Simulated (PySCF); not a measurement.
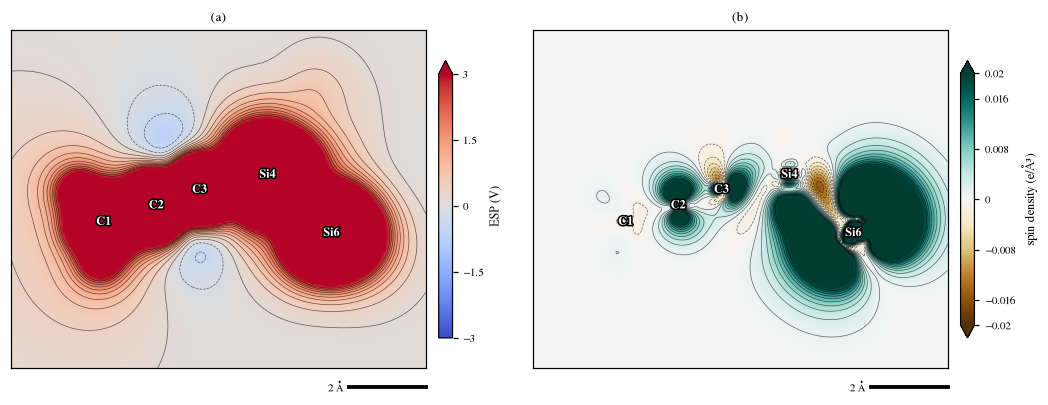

*C4H7ClFSi2 (doublet). (a) electrostatic potential; (b) spin density on the plane of atoms C3, Si4 and Si6.*

Geometry: GFN2-xTB.

Level of theory: UKS B3LYP, pcH-1 on C Cl F H Si, non-relativistic, mean-field spin-orbit, GIAO in PySCF.

```xyz
15

C     3.3199    0.4624    0.3584
C     1.9447    0.1524    0.0480
C     0.8012   -0.0860   -0.2597
Si   -0.9740   -0.5390   -0.5034
F    -0.9817   -1.3726   -1.9054
Si   -2.2418   -1.7138    0.9715
C    -1.8779    1.0912   -0.9654
Cl   -2.6498    1.8163    0.4744
H     3.7502   -0.3311    0.9695
H     3.3721    1.4026    0.9070
H     3.8990    0.5546   -0.5602
H    -2.6254   -1.0935    2.2388
H    -1.8614   -3.1014    1.2595
H    -1.2069    1.8464   -1.3672
H    -2.6726    0.9195   -1.6879
```

Q: Read the bonding off the picture.

A: The plane passes through C and Si nuclei. The unpaired spin (1 electron) lies mostly on Si6 (about 0.8) and Si4 (about 0.1), in electrons by Hirshfeld's partition. Outside the dense part of the molecule the potential is most negative (−0.7 V) near C3.

The PySCF run behind this (15 atoms in its input) needed 2.4 min of wall time on one thread of Arm Neoverse V1, with a peak memory of 1 GiB. The host was shared, so the time is rough.
